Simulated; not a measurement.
# C2H4O3Zr: what the fields show

```yaml
atoms:
  - { symbol: C, position_ang: [1.2962, -2.1988, -1.2095] }
  - { symbol: C, position_ang: [0.7584, -1.2668, -0.6208] }
  - { symbol: O, position_ang: [-0.8573, 1.6441, -0.8751] }
  - { symbol: O, position_ang: [-1.6497, -0.3046, 1.4819] }
  - { symbol: O, position_ang: [1.1092, 1.2332, 1.5634] }
  - { symbol: Zr, position_ang: [-0.2124, 0.4176, 0.4450] }
  - { symbol: H, position_ang: [1.7683, -3.0168, -1.7263] }
  - { symbol: H, position_ang: [-1.2183, 2.3245, -1.4405] }
  - { symbol: H, position_ang: [-2.3898, -0.5506, 2.0340] }
  - { symbol: H, position_ang: [1.6818, 1.7158, 2.1567] }
```

Geometry: PBE0-D4/def2-SVP; core potentials replace the inner electrons of Zr.

Theory: isolated molecule in a Gaussian basis; Kohn-Sham density functional theory, functional PBE0.

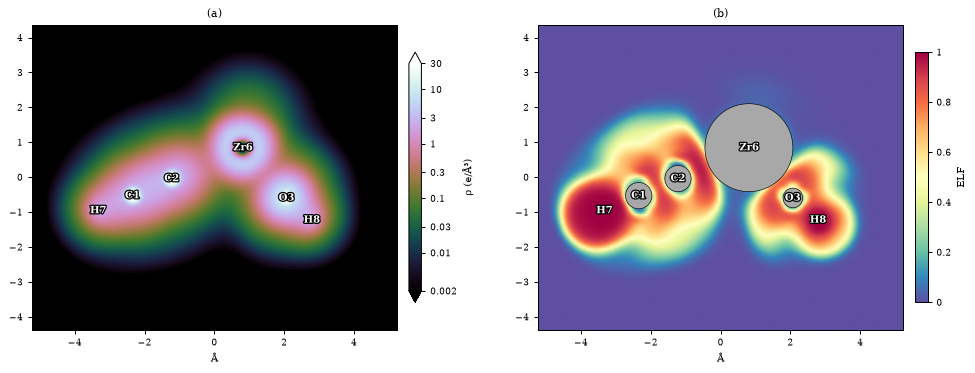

Figure 1. (a) electron density; (b) electron localisation function on the plane of atoms C2, Zr6 and O3. Grey discs cover the atomic cores in the ELF map.

### Read the bonding off the picture.

Atoms in the plane: C, O, Zr and H.
C–C (1.23 Å): ρ at the midpoint is about 2.7 e/Å³; the ELF peaks at about 0.85 between the atoms (a multiple bond).
Zr–O (1.91 Å): the density is about 0.9 e/Å³ at the midpoint; the ELF peaks at about 0.80 in the valence shell of O, 0.5 Å from its nucleus, and drops to about 0.20 between the two atoms.
C–Zr (2.22 Å): ρ at the midpoint is about 0.63 e/Å³; the ELF peaks at about 0.95 in the valence shell of C, 0.7 Å from its nucleus, and is about 0.35 at the midpoint.
O–H (0.96 Å): ρ at the midpoint is about 3.7 e/Å³; the ELF climbs to about 1 towards the hydrogen, as it does in any bond to H (an ordinary covalent bond to hydrogen).
C–H (1.08 Å): ρ is about 2 e/Å³ halfway; the ELF climbs to about 1 towards the hydrogen: an ordinary covalent bond to hydrogen.

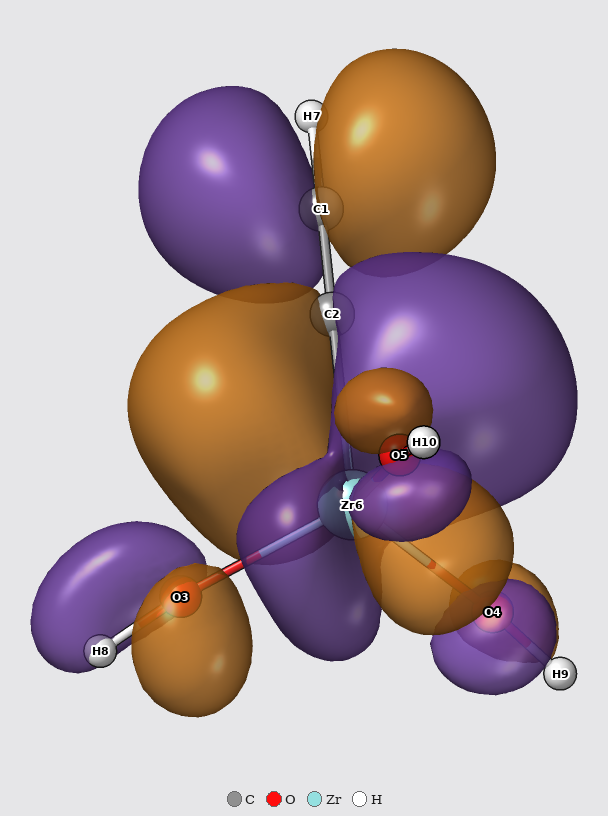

Figure 2. The LUMO at ±0.06 Å⁻³ᐟ² (orange and purple are the two phases), seen at an oblique angle.

### What is the character of this orbital?

Its weight (Hirshfeld) is mainly on Zr6 (about 55 %), C1 (about 15 %) and C2 (about 15 %). It is one of a degenerate set, so its orientation is arbitrary. Its energy is −0.73 eV.

The run behind this (10 atoms in its input) took 7.8 s (wall time) on 2 threads of Arm Neoverse V2. Command: `dft run input.yaml --threads 2 --pin off --max-ram 5220MiB --events-out events.jsonl --progress --plain --runs-dir runs`. The host was shared with other jobs. The program was a development build.
